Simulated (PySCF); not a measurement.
# C₄H₉FOSi: what the fields show

| atom | x (Å) | y (Å) | z (Å) |
| --- | --- | --- | --- |
| C | 2.3329 | -0.0421 | -0.4228 |
| O | 1.2302 | 0.4789 | 0.2836 |
| C | 0.0218 | 0.5323 | -0.4411 |
| Si | -1.2621 | 1.2225 | 0.8179 |
| C | -1.5817 | -0.6641 | 0.8038 |
| C | -0.7699 | -0.7950 | -0.4874 |
| F | -0.0058 | -1.9399 | -0.5448 |
| H | 2.4963 | 0.5193 | -1.3515 |
| H | 2.2045 | -1.0998 | -0.6662 |
| H | 3.1965 | 0.0779 | 0.2294 |
| H | 0.1925 | 0.9633 | -1.4357 |
| H | -2.3381 | 2.0134 | 0.2197 |
| H | -0.6619 | 1.8031 | 2.0072 |
| H | -2.5892 | -1.0667 | 0.7404 |
| H | -1.0631 | -1.1763 | 1.6124 |
| H | -1.4104 | -0.8178 | -1.3763 |

Geometry: GFN2-xTB.

Method: PBE0/pcSseg-1, SCF density, gas phase, non-relativistic in PySCF.

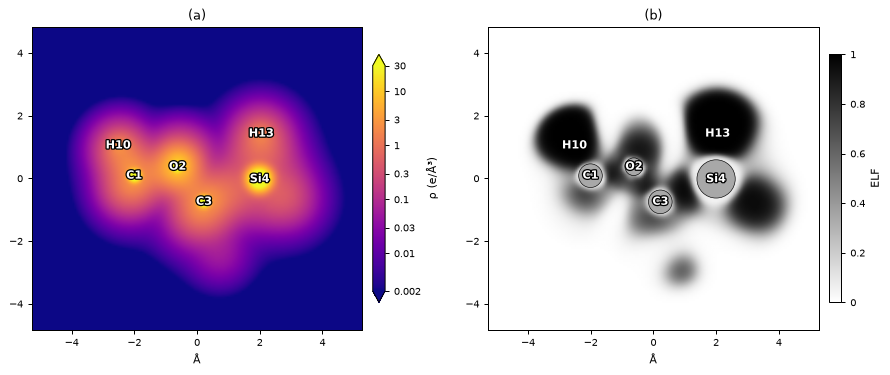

Figure 1. (a) electron density; (b) electron localisation function on the plane of atoms O2, C1 and H10. Grey discs cover the atomic cores in the ELF map.

### Interpret the plot.

The section cuts through C, O, Si and H sites.
C–O (1.41 Å): ρ at the midpoint is about 2.1 e/Å³, with its minimum of 1.8 e/Å³ about 0.5 Å from C; the ELF peaks at about 0.90 between the atoms, as expected for a shared but strongly polarised pair.
C–Si (1.93 Å): the density is about 0.89 e/Å³ at the midpoint; the ELF peaks at about 0.95 between the atoms: a covalent bond.
C–H (1.09 Å): the density is about 2 e/Å³ at the midpoint; the ELF climbs to about 1 towards the hydrogen, as it does in any bond to H: an ordinary covalent bond to hydrogen.
Si–H (1.45 Å): ρ is about 0.82 e/Å³ halfway; the ELF climbs to about 1 towards the hydrogen.
The ELF also peaks beside O2, away from the bonds: lone-pair regions.

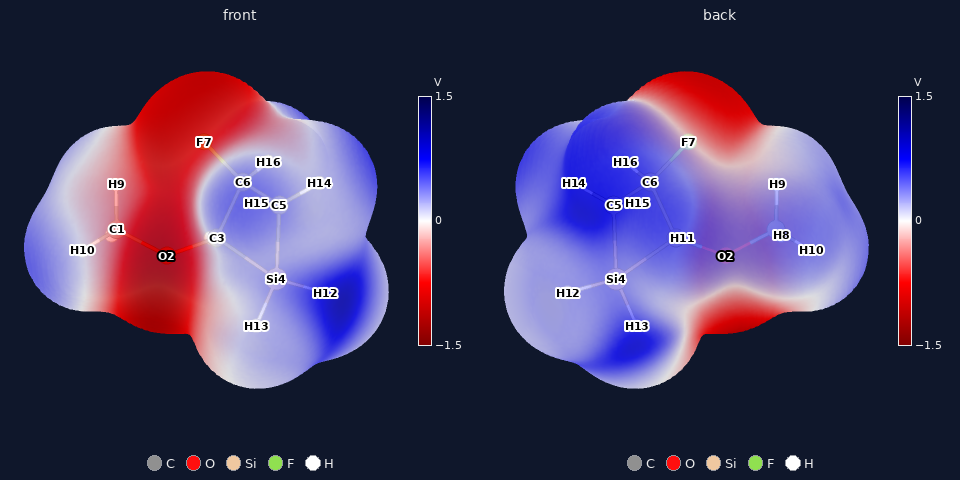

Figure 2. The electrostatic potential painted on the density surface at 0.001 e/bohr³, seen from the front and from behind; the colour scale runs from red (negative) to blue (positive).

### Describe the electrostatic potential map.

The most negative region (about −1.2 V) lies over O2, the most positive (about +0.9 V) over Si4. O2 is a likely acceptor of a hydrogen bond.

### How polar is the molecule by this calculation?

Its dipole moment is 1.43 D.

Run time: the PBE0/pcSseg-1 NMR shielding run behind this (16 atoms in its input) needed 28 s on one thread of Arm Neoverse V1, with a peak memory of 0.77 GiB. The host was shared, so the time is rough.
